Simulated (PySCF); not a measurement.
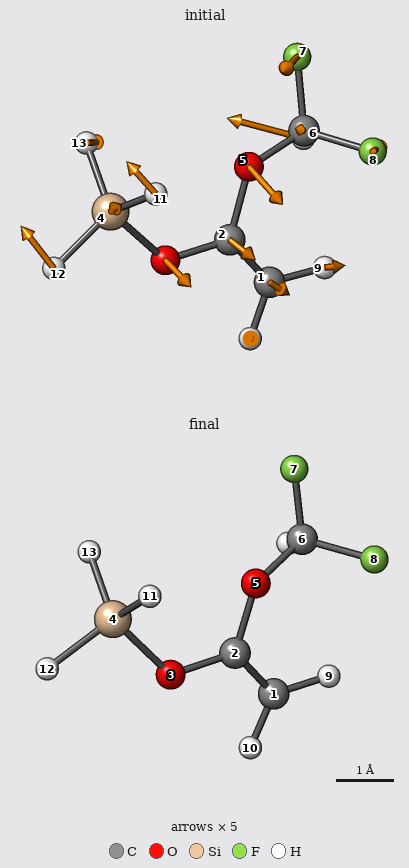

The structure of C3H6F2O2Si before (top) and after (bottom) a relaxation, at one scale. The orange arrows give the displacements, magnified 5 times.

Style: ball-and-stick. Shown at a tilt.

The start comes from GFN2-xTB. Its atoms were then displaced at random by about 0.01 Å.

The calculation used PBE0-D3(BJ)/def2-SVP geometry optimisation, gas phase in PySCF. 

Describe what moved and what it gained.

Answer. Over 9 geometry steps the energy falls by 5.53 kcal/mol. The largest move after the best rigid fit is that of an H atom, 0.29 Å. By element the largest moves are H 0.29 Å, F 0.23 Å, O 0.22 Å, C 0.13 Å, Si 0.07 Å. Near-neighbour distances that change, for instance: H–Si 1.435 → 1.485 Å, C–C 1.292 → 1.336 Å, C–O 1.398 → 1.371 Å, H–Si 1.463 → 1.490 Å. Among the angles between lasting bonds that change: O–Si–H 97.4° → 103.3°, H–Si–H 116.1° → 110.6°, H–C–H 114.4° → 119.9°. Cost: 4.1 min on 1 thread of Intel(R) Xeon(R) Processor @ 2.50GHz, with other jobs on the host.
